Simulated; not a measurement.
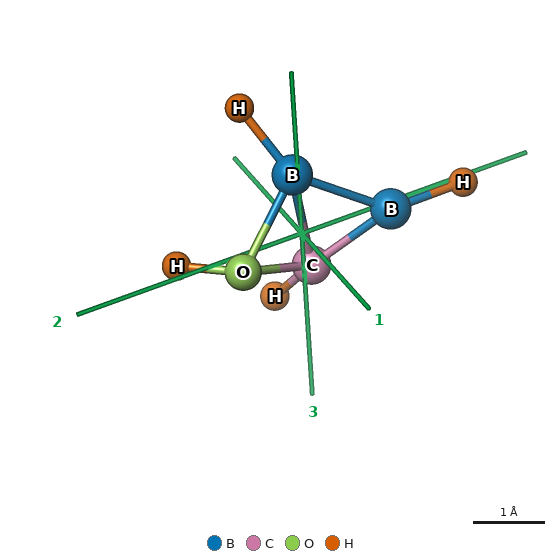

The three principal axes of inertia are drawn and numbered. Atoms fade into the background with distance from the viewer. Computed geometry: PBE-D4/def2-SVP optimisation. No frequency run is at hand to confirm it as a minimum. Masses are those of the most abundant isotopes; constants are for the rigid equilibrium geometry.

Q: Which line is the a axis (least moment of inertia), which b and which c?

A: a is line 2, b is line 3, c is line 1; the moments are 28.1, 52.4, 71.3 u Å².

Q: What kind of rotor is it, and what are its rotational constants in MHz?

A: An asymmetric top (C1): A = 18007, B = 9653, C = 7083 MHz. Ray's parameter κ is −0.53, nearer the prolate limit.

Time and hardware: the run behind this (8 atoms in its input) took 15 s (wall time) on 2 threads of Intel Xeon Platinum 8375C. The host was shared, and the program was a development build.
